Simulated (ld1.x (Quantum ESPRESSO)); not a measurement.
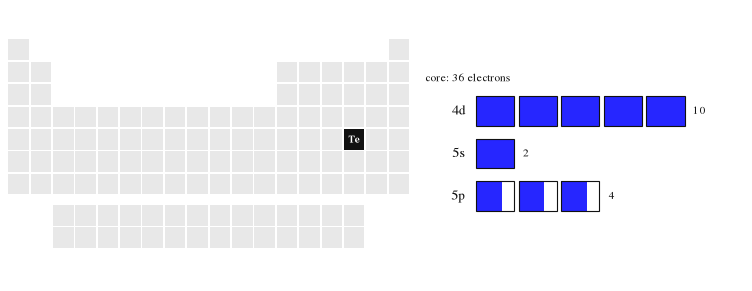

Fig. 1: Left, the place of tellurium in the periodic table; right, the valence shells of the reference configuration: a box for each of the 2l + 1 orbitals, shaded by the share of the shell that is filled, with the electron count at the right.

# Run report: Te, pseudopotential generation (part 1 of 2)

System: tellurium (Te, Z = 52), core [Kr], reference valence 4d10 5s2 5p4, valence charge 16.
Method: ultrasoft potential, PBEsol, fully relativistic, made with ld1.x (Quantum ESPRESSO) 7.5.

The input:
```
 &input
   title='Te', zed=52., rel=2, dft='PBESOL', iswitch=3,
   config='[Kr] 4d10 5s2 5p4', rel_dist='average',
   nld=5, rlderiv=2.25, eminld=-5.0, emaxld=5.0, deld=0.02
 /
 &inputp
   pseudotype=3, tm=.true., lloc=-1, rcloc=1.85,
   nlcc=.true., new_core_ps=.true.,
   which_augfun='PSQ', rmatch_augfun=0.95,
   file_pseudopw='Te.UPF', file_wfcaegen='ae.wfc', file_wfcncgen='nc.wfc', file_beta='beta', file_chi='chi', file_wfcusgen='us.wfc'
 /
6
5S  1  0   2.00   0.00  1.45  1.95  0.0
5S  1  0   0.00  -0.15  1.45  1.95  0.0
5P  2  1   4.00   0.00  1.50  2.05  0.0
5P  2  1   0.00   0.88  1.50  2.05  0.0
4D  3  2  10.00   0.00  0.85  1.20  0.0
4D  3  2   0.00  -1.85  0.85  1.20  0.0
 &test
   configts(1)='4d10 5s2 5p4'
 /
```

Input of the test run:
```
 &input
   title='Te', zed=52., rel=2, dft='PBESOL', iswitch=2,
   config='[Kr] 4d10 5s2 5p4', rel_dist='average'
 /
 &test
   file_pseudo='Te.UPF', nconf=8,
   configts(1)='4d10 5s2 5p4',
   configts(2)='4d10 5s2 5p3',
   configts(3)='4d10 5s2 5p2',
   configts(4)='4d10 5s2 5p1',
   configts(5)='4d10 5s2 5p3.5',
   configts(6)='4d10 5s2 5p0',
   configts(7)='4d9 5s2 5p4',
   configts(8)='4d10 5s2 5p4.3'
 /
```

Hardware: 1 CPU thread, shared host.

Command:
```bash
ld1.x < Te.in > Te.out
```

Output:
```
     Program LD1 v.7.5
     --------------------------- All-electron run ----------------------------

     Te
     dirac relativistic calculation

     atomic number is 52.00
     dft =PBESOL   lsd =0 sic =0 latt =0  beta=0.20 tr2=1.0E-14
     Exchange-correlation= PBESOL
                           (   1   4  10   8   0   0   0)
     mesh =1245 r(mesh) =  99.36066 a.u. xmin = -7.00 dx = 0.01250
     1 Ry =  13.60569312 eV, c = 137.03599908

     n l j   nl                  e(Ry)          e(Ha)          e(eV)
     Spin orbit split results
     1 0 0.5 1S 1( 2.00)     -2321.8854     -1160.9427    -31590.8600
     2 0 0.5 2S 1( 2.00)      -355.9629      -177.9815     -4843.1226
     2 1 0.5 2P 1( 2.00)      -333.5501      -166.7751     -4538.1809
     2 1 1.5 2P 1( 4.00)      -313.3911      -156.6955     -4263.9029
     3 0 0.5 3S 1( 2.00)       -70.8217       -35.4109      -963.5789
     3 1 0.5 3P 1( 2.00)       -61.6061       -30.8031      -838.1942
     3 1 1.5 3P 1( 4.00)       -57.8494       -28.9247      -787.0806
     4 0 0.5 4S 1( 2.00)       -12.0532        -6.0266      -163.9920
     4 1 0.5 4P 1( 2.00)        -8.8855        -4.4427      -120.8930
     4 1 1.5 4P 1( 4.00)        -8.1695        -4.0848      -111.1521
     3 2 1.5 3D 1( 4.00)       -41.5811       -20.7905      -565.7394
     3 2 2.5 3D 1( 6.00)       -40.7952       -20.3976      -555.0469
     4 2 1.5 4D 1( 4.00)        -3.1180        -1.5590       -42.4221
     4 2 2.5 4D 1( 6.00)        -3.0100        -1.5050       -40.9525
     5 0 0.5 5S 1( 2.00)        -1.1124        -0.5562       -15.1352
     5 1 0.5 5P 1( 1.33)        -0.4793        -0.2397        -6.5218
     5 1 1.5 5P 1( 2.67)        -0.4203        -0.2102        -5.7187
     Averaged results
     1 0     1S 1( 2.00)     -2321.8854     -1160.9427    -31590.8600
     2 0     2S 1( 2.00)      -355.9629      -177.9815     -4843.1226
     2 1     2P 1( 6.00)      -320.1108      -160.0554     -4355.3289
     3 0     3S 1( 2.00)       -70.8217       -35.4109      -963.5789
     3 1     3P 1( 6.00)       -59.1016       -29.5508      -804.1185
     4 0     4S 1( 2.00)       -12.0532        -6.0266      -163.9920
     4 1     4P 1( 6.00)        -8.4082        -4.2041      -114.3991
     3 2     3D 1(10.00)       -41.1096       -20.5548      -559.3239
     4 2     4D 1(10.00)        -3.0532        -1.5266       -41.5404
     5 0     5S 1( 2.00)        -1.1124        -0.5562       -15.1352
     5 1     5P 1( 4.00)        -0.4400        -0.2200        -5.9864

     final scf error:  3.7E-15 reached in  25 iterations

     Etot =  -13587.813166 Ry,   -6793.906583 Ha, -184871.616152 eV

     Ekin =   14369.364672 Ry,    7184.682336 Ha,  195505.166098 eV
     Encl =  -33015.005586 Ry,  -16507.502793 Ha, -449192.034453 eV
     Eh   =    5404.073790 Ry,    2702.036895 Ha,   73526.169606 eV
     Exc  =    -346.246043 Ry,    -173.123021 Ha,   -4710.917403 eV

     normalization and overlap integrals

     s(1S/1S) =  1.000000  <r> =   0.0278  <r2> =    0.0010  r(max) =   0.0178
     s(2S/2S) =  1.000000  <r> =   0.1195  <r2> =    0.0169  r(max) =   0.1014
     s(2P/2P) =  1.000000  <r> =   0.1008  <r2> =    0.0125  r(max) =   0.0780
     s(2P/2P) =  1.000000  <r> =   0.1064  <r2> =    0.0138  r(max) =   0.0830
     s(3S/3S) =  1.000000  <r> =   0.3220  <r2> =    0.1187  r(max) =   0.2934
     s(3P/3P) =  1.000000  <r> =   0.3124  <r2> =    0.1134  r(max) =   0.2791
     s(3P/3P) =  1.000000  <r> =   0.3238  <r2> =    0.1217  r(max) =   0.2897
     s(4S/4S) =  1.000000  <r> =   0.7647  <r2> =    0.6614  r(max) =   0.7038
     s(4P/4P) =  1.000000  <r> =   0.8017  <r2> =    0.7334  r(max) =   0.7216
     s(4P/4P) =  1.000000  <r> =   0.8305  <r2> =    0.7871  r(max) =   0.7492
     s(3D/3D) =  1.000000  <r> =   0.2948  <r2> =    0.1030  r(max) =   0.2372
     s(3D/3D) =  1.000000  <r> =   0.2984  <r2> =    0.1054  r(max) =   0.2402
     s(4D/4D) =  1.000000  <r> =   0.9655  <r2> =    1.0966  r(max) =   0.8076
     s(4D/4D) =  1.000000  <r> =   0.9778  <r2> =    1.1252  r(max) =   0.8177
     s(5S/5S) =  1.000000  <r> =   2.0840  <r2> =    4.9356  r(max) =   1.7972
     s(5P/5P) =  1.000000  <r> =   2.5760  <r2> =    7.6885  r(max) =   2.1144
     s(5P/5P) =  1.000000  <r> =   2.7066  <r2> =    8.5014  r(max) =   2.1952

     ------------------------ End of All-electron run ------------------------

     --------------------- Generating US pseudopotential ---------------------

      Generating local potential from pseudized AE potential:
      Matching radius rcloc =   1.8500

      Local pseudo, rcloc= 1.866 Estimated cut-off energy=     7.14 Ry

      Computing core charge for nlcc:

       r > 0.58 : true rho core
      Core charge pseudized with two Bessel functions
      Integrated core pseudo-charge :  15.69

     Fully relativistic calculation: |psi|^2

     Wfc 5S LC norm =  0.99989952 SC norm =  0.00009690 missing  0.00000358

     Wfc 5P LC norm =  0.99993514 SC norm =  0.00006454 missing  0.00000032

     Wfc 5P LC norm =  0.99994136 SC norm =  0.00005194 missing  0.00000671

     Wfc 4D LC norm =  0.99959447 SC norm =  0.00040549 missing  0.00000004

     Wfc 4D LC norm =  0.99960319 SC norm =  0.00039653 missing  0.00000028
      Wfc-us  5S rcutus= 1.962  Estimated cut-off energy=    11.99 Ry
      Wfc-us  5S rcutus= 1.962  Estimated cut-off energy=    13.69 Ry
      Wfc-us  5P rcutus= 2.062  Estimated cut-off energy=    17.52 Ry
      Wfc-us  5P rcutus= 2.062  Estimated cut-off energy=    17.34 Ry
      Wfc-us  5P rcutus= 2.062  Estimated cut-off energy=    19.94 Ry
      Wfc-us  5P rcutus= 2.062  Estimated cut-off energy=    19.44 Ry
      Wfc-us  4D rcutus= 1.190  Estimated cut-off energy=    82.67 Ry
      Wfc-us  4D rcutus= 1.190  Estimated cut-off energy=    82.54 Ry
      Wfc-us  4D rcutus= 1.190  Estimated cut-off energy=    88.68 Ry
      Wfc-us  4D rcutus= 1.190  Estimated cut-off energy=    87.73 Ry

     Q pseudized with Bessel functions
     Expected ecutrho=     564.2014 due to l1=  2   l2=  2

     ------------------- End of pseudopotential generation -------------------

     --------------------------- All-electron run ----------------------------

     Te
     dirac relativistic calculation

     atomic number is 52.00
     dft =PBESOL   lsd =0 sic =0 latt =0  beta=0.20 tr2=1.0E-14
     Exchange-correlation= PBESOL
                           (   1   4  10   8   0   0   0)
     mesh =1245 r(mesh) =  99.36066 a.u. xmin = -7.00 dx = 0.01250
     1 Ry =  13.60569312 eV, c = 137.03599908

     n l j   nl                  e(Ry)          e(Ha)          e(eV)
     Spin orbit split results
     1 0 0.5 1S 1( 2.00)     -2321.8854     -1160.9427    -31590.8600
     2 0 0.5 2S 1( 2.00)      -355.9629      -177.9815     -4843.1226
     2 1 0.5 2P 1( 2.00)      -333.5501      -166.7751     -4538.1809
     2 1 1.5 2P 1( 4.00)      -313.3911      -156.6955     -4263.9029
     3 0 0.5 3S 1( 2.00)       -70.8217       -35.4109      -963.5789
     3 1 0.5 3P 1( 2.00)       -61.6061       -30.8031      -838.1942
     3 1 1.5 3P 1( 4.00)       -57.8494       -28.9247      -787.0806
     4 0 0.5 4S 1( 2.00)       -12.0532        -6.0266      -163.9920
     4 1 0.5 4P 1( 2.00)        -8.8855        -4.4427      -120.8930
     4 1 1.5 4P 1( 4.00)        -8.1695        -4.0848      -111.1521
     3 2 1.5 3D 1( 4.00)       -41.5811       -20.7905      -565.7394
     3 2 2.5 3D 1( 6.00)       -40.7952       -20.3976      -555.0469
     4 2 1.5 4D 1( 4.00)        -3.1180        -1.5590       -42.4221
     4 2 2.5 4D 1( 6.00)        -3.0100        -1.5050       -40.9525
     5 0 0.5 5S 1( 2.00)        -1.1124        -0.5562       -15.1352
     5 1 0.5 5P 1( 1.33)        -0.4793        -0.2397        -6.5218
     5 1 1.5 5P 1( 2.67)        -0.4203        -0.2102        -5.7187
     Averaged results
     1 0     1S 1( 2.00)     -2321.8854     -1160.9427    -31590.8600
     2 0     2S 1( 2.00)      -355.9629      -177.9815     -4843.1226
     2 1     2P 1( 6.00)      -320.1108      -160.0554     -4355.3289
     3 0     3S 1( 2.00)       -70.8217       -35.4109      -963.5789
     3 1     3P 1( 6.00)       -59.1016       -29.5508      -804.1185
     4 0     4S 1( 2.00)       -12.0532        -6.0266      -163.9920
     4 1     4P 1( 6.00)        -8.4082        -4.2041      -114.3991
     3 2     3D 1(10.00)       -41.1096       -20.5548      -559.3239
     4 2     4D 1(10.00)        -3.0532        -1.5266       -41.5404
     5 0     5S 1( 2.00)        -1.1124        -0.5562       -15.1352
     5 1     5P 1( 4.00)        -0.4400        -0.2200        -5.9864

     final scf error:  3.7E-15 reached in  25 iterations

     Etot =  -13587.813166 Ry,   -6793.906583 Ha, -184871.616152 eV

     Ekin =   14369.364672 Ry,    7184.682336 Ha,  195505.166098 eV
     Encl =  -33015.005586 Ry,  -16507.502793 Ha, -449192.034453 eV
     Eh   =    5404.073790 Ry,    2702.036895 Ha,   73526.169606 eV
     Exc  =    -346.246043 Ry,    -173.123021 Ha,   -4710.917403 eV

     normalization and overlap integrals

     s(1S/1S) =  1.000000  <r> =   0.0278  <r2> =    0.0010  r(max) =   0.0178
     s(2S/2S) =  1.000000  <r> =   0.1195  <r2> =    0.0169  r(max) =   0.1014
     s(2P/2P) =  1.000000  <r> =   0.1008  <r2> =    0.0125  r(max) =   0.0780
     s(2P/2P) =  1.000000  <r> =   0.1064  <r2> =    0.0138  r(max) =   0.0830
     s(3S/3S) =  1.000000  <r> =   0.3220  <r2> =    0.1187  r(max) =   0.2934
     s(3P/3P) =  1.000000  <r> =   0.3124  <r2> =    0.1134  r(max) =   0.2791
     s(3P/3P) =  1.000000  <r> =   0.3238  <r2> =    0.1217  r(max) =   0.2897
     s(4S/4S) =  1.000000  <r> =   0.7647  <r2> =    0.6614  r(max) =   0.7038
     s(4P/4P) =  1.000000  <r> =   0.8017  <r2> =    0.7334  r(max) =   0.7216
     s(4P/4P) =  1.000000  <r> =   0.8305  <r2> =    0.7871  r(max) =   0.7492
     s(3D/3D) =  1.000000  <r> =   0.2948  <r2> =    0.1030  r(max) =   0.2372
     s(3D/3D) =  1.000000  <r> =   0.2984  <r2> =    0.1054  r(max) =   0.2402
     s(4D/4D) =  1.000000  <r> =   0.9655  <r2> =    1.0966  r(max) =   0.8076
     s(4D/4D) =  1.000000  <r> =   0.9778  <r2> =    1.1252  r(max) =   0.8177
     s(5S/5S) =  1.000000  <r> =   2.0840  <r2> =    4.9356  r(max) =   1.7972
     s(5P/5P) =  1.000000  <r> =   2.5760  <r2> =    7.6885  r(max) =   2.1144
     s(5P/5P) =  1.000000  <r> =   2.7066  <r2> =    8.5014  r(max) =   2.1952

     ------------------------ End of All-electron run ------------------------

     Computing logarithmic derivative in   2.23675
     Computing logarithmic derivative in   2.23675
     Computing the partial wave expansion
     R is outside the sphere for l=    0 j= 0.50
     R is outside the sphere for l=    0 j= 0.50
     R is outside the sphere for l=    1 j= 0.50
     R is outside the sphere for l=    1 j= 0.50
     R is outside the sphere for l=    1 j= 1.50
     R is outside the sphere for l=    1 j= 1.50
     R is outside the sphere for l=    2 j= 1.50
     R is outside the sphere for l=    2 j= 1.50
     R is outside the sphere for l=    2 j= 2.50
     R is outside the sphere for l=    2 j= 2.50

     ---------------------- Testing the pseudopotential ----------------------

     Te
     dirac relativistic calculation

     atomic number is 52.00   valence charge is 16.00
     dft =PBESOL   lsd =0 sic =0 latt =0  beta=0.20 tr2=1.0E-14
     mesh =1245 r(mesh) =  99.36066 xmin = -7.00 dx = 0.01250

     n l  j  nl             e AE (Ry)       e PS (Ry)    De AE-PS (Ry)
     3 2 1.5 4D   1( 4.00)       -3.11797       -3.11797       -0.00000
     3 2 2.5 4D   1( 6.00)       -3.00996       -3.00996        0.00000
     1 0 0.5 5S   1( 2.00)       -1.11242       -1.11242        0.00000
     2 1 0.5 5P   1( 1.33)       -0.47934       -0.47934       -0.00000
     2 1 1.5 5P   1( 2.67)       -0.42032       -0.42032        0.00000

     eps = 4.4E-17  iter =  6

     Etot =  -13587.813166 Ry,   -6793.906583 Ha, -184871.616152 eV
     Etotps =  -238.922157 Ry,    -119.461079 Ha,   -3250.701551 eV

     Ekin =     111.152458 Ry,      55.576229 Ha,    1512.306240 eV
     Encl =    -387.893331 Ry,    -193.946666 Ha,   -5277.557630 eV
     Ehrt =     163.088831 Ry,      81.544416 Ha,    2218.936587 eV
     Ecxc =     -74.635776 Ry,     -37.317888 Ha,   -1015.471469 eV
     (Ecc =     -44.707357 Ry,     -22.353679 Ha,    -608.274583 eV)
     Epseu=     -50.634339 Ry,     -25.317170 Ha,    -688.915279 eV

     ---------------------- End of pseudopotential test ----------------------
```

Output of the test run (extracts):
```
     ---------------------- Testing the pseudopotential ----------------------

     Te
     dirac relativistic calculation

     atomic number is 52.00   valence charge is 16.00
     dft =PBESOL   lsd =0 sic =0 latt =0  beta=0.20 tr2=1.0E-14
     mesh =1245 r(mesh) =  99.36066 xmin = -7.00 dx = 0.01250

     n l  j  nl             e AE (Ry)       e PS (Ry)    De AE-PS (Ry)
     3 2 1.5 4D   1( 4.00)       -3.11797       -3.11797       -0.00000
     3 2 2.5 4D   1( 6.00)       -3.00996       -3.00996        0.00000
     1 0 0.5 5S   1( 2.00)       -1.11242       -1.11242        0.00000
     2 1 0.5 5P   1( 1.33)       -0.47934       -0.47934       -0.00000
     2 1 1.5 5P   1( 2.67)       -0.42032       -0.42032        0.00000

     eps = 4.8E-17  iter =  6

     Etot =  -13587.813166 Ry,   -6793.906583 Ha, -184871.616152 eV
     Etotps =  -238.922157 Ry,    -119.461079 Ha,   -3250.701551 eV

     Ekin =     111.152458 Ry,      55.576229 Ha,    1512.306240 eV
     Encl =    -387.893331 Ry,    -193.946666 Ha,   -5277.557630 eV
     Ehrt =     163.088831 Ry,      81.544416 Ha,    2218.936587 eV
     Ecxc =     -74.635776 Ry,     -37.317888 Ha,   -1015.471469 eV
     (Ecc =     -44.707357 Ry,     -22.353679 Ha,    -608.274583 eV)
     Epseu=     -50.634339 Ry,     -25.317170 Ha,    -688.915279 eV

     ---------------------- End of pseudopotential test ----------------------

     ---------------------- Testing the pseudopotential ----------------------

     Te
     dirac relativistic calculation

     atomic number is 52.00   valence charge is 16.00
     dft =PBESOL   lsd =0 sic =0 latt =0  beta=0.20 tr2=1.0E-14
     mesh =1245 r(mesh) =  99.36066 xmin = -7.00 dx = 0.01250

     n l  j  nl             e AE (Ry)       e PS (Ry)    De AE-PS (Ry)
     3 2 1.5 4D   1( 4.00)       -3.78247       -3.78260        0.00013
     3 2 2.5 4D   1( 6.00)       -3.67426       -3.67439        0.00013
     1 0 0.5 5S   1( 2.00)       -1.72644       -1.72646        0.00003
     2 1 0.5 5P   1( 1.00)       -1.05561       -1.05561        0.00001
     2 1 1.5 5P   1( 2.00)       -0.98652       -0.98653        0.00001

     eps = 2.5E-15  iter = 13

     Etot =  -13587.094788 Ry,   -6793.547394 Ha, -184861.842120 eV
     Etotps =  -238.203776 Ry,    -119.101888 Ha,   -3240.927483 eV
     dEtot_ae =       0.718378 Ry
     dEtot_ps =       0.718381 Ry,   Delta E=      -0.000003 Ry

     Ekin =     110.923964 Ry,      55.461982 Ha,    1509.197413 eV
     Encl =    -377.232351 Ry,    -188.616175 Ha,   -5132.507597 eV
     Ehrt =     153.063615 Ry,      76.531807 Ha,    2082.536568 eV
     Ecxc =     -74.109027 Ry,     -37.054514 Ha,   -1008.304682 eV
     (Ecc =     -44.707357 Ry,     -22.353679 Ha,    -608.274583 eV)
     Epseu=     -50.849977 Ry,     -25.424989 Ha,    -691.849186 eV

     ---------------------- End of pseudopotential test ----------------------

     ---------------------- Testing the pseudopotential ----------------------

     Te
     dirac relativistic calculation

     atomic number is 52.00   valence charge is 16.00
     dft =PBESOL   lsd =0 sic =0 latt =0  beta=0.20 tr2=1.0E-14
     mesh =1245 r(mesh) =  99.36066 xmin = -7.00 dx = 0.01250

     n l  j  nl             e AE (Ry)       e PS (Ry)    De AE-PS (Ry)
     3 2 1.5 4D   1( 4.00)       -4.54167       -4.54243        0.00076
     3 2 2.5 4D   1( 6.00)       -4.43309       -4.43384        0.00075
     1 0 0.5 5S   1( 2.00)       -2.40955       -2.40969        0.00014
     2 1 0.5 5P   1( 0.67)       -1.69796       -1.69802        0.00006
     2 1 1.5 5P   1( 1.33)       -1.61818       -1.61825        0.00006

     eps = 7.4E-16  iter = 17

     Etot =  -13585.772292 Ry,   -6792.886146 Ha, -184843.848647 eV
     Etotps =  -236.881258 Ry,    -118.440629 Ha,   -3222.933709 eV
     dEtot_ae =       2.040874 Ry
     dEtot_ps =       2.040899 Ry,   Delta E=      -0.000025 Ry

     Ekin =     110.587183 Ry,      55.293591 Ha,    1504.615270 eV
     Encl =    -365.021156 Ry,    -182.510578 Ha,   -4966.365828 eV
     Ehrt =     142.329349 Ry,      71.164675 Ha,    1936.489448 eV
     Ecxc =     -73.505266 Ry,     -36.752633 Ha,   -1000.090091 eV
     (Ecc =     -44.707357 Ry,     -22.353679 Ha,    -608.274583 eV)
     Epseu=     -51.271369 Ry,     -25.635684 Ha,    -697.582508 eV

     ---------------------- End of pseudopotential test ----------------------

     ---------------------- Testing the pseudopotential ----------------------

     Te
     dirac relativistic calculation

     atomic number is 52.00   valence charge is 16.00
     dft =PBESOL   lsd =0 sic =0 latt =0  beta=0.20 tr2=1.0E-14
     mesh =1245 r(mesh) =  99.36066 xmin = -7.00 dx = 0.01250

     n l  j  nl             e AE (Ry)       e PS (Ry)    De AE-PS (Ry)
     3 2 1.5 4D   1( 4.00)       -5.37741       -5.37954        0.00214
     3 2 2.5 4D   1( 6.00)       -5.26826       -5.27039        0.00212
     1 0 0.5 5S   1( 2.00)       -3.14406       -3.14452        0.00046
     2 1 0.5 5P   1( 0.33)       -2.38989       -2.39013        0.00024
     2 1 1.5 5P   1( 0.67)       -2.29874       -2.29898        0.00024

     eps = 3.7E-16  iter = 13

     Etot =  -13583.788885 Ry,   -6791.894442 Ha, -184816.863015 eV
     Etotps =  -234.897709 Ry,    -117.448855 Ha,   -3195.946147 eV
     dEtot_ae =       4.024281 Ry
     dEtot_ps =       4.024448 Ry,   Delta E=      -0.000167 Ry

     Ekin =     110.152209 Ry,      55.076105 Ha,    1498.697153 eV
     Encl =    -351.542280 Ry,    -175.771140 Ha,   -4782.976377 eV
     Ehrt =     131.266610 Ry,      65.633305 Ha,    1785.973215 eV
     Ecxc =     -72.854378 Ry,     -36.427189 Ha,    -991.234303 eV
     (Ecc =     -44.707357 Ry,     -22.353679 Ha,    -608.274583 eV)
     Epseu=     -51.919871 Ry,     -25.959936 Ha,    -706.405834 eV

     ---------------------- End of pseudopotential test ----------------------
```

(Continued in part 2.) Outcome of the run: generated, with a spurious state above the valence levels.

Run time: the calculation behind this took 1.8 s on one thread (processor not recorded).
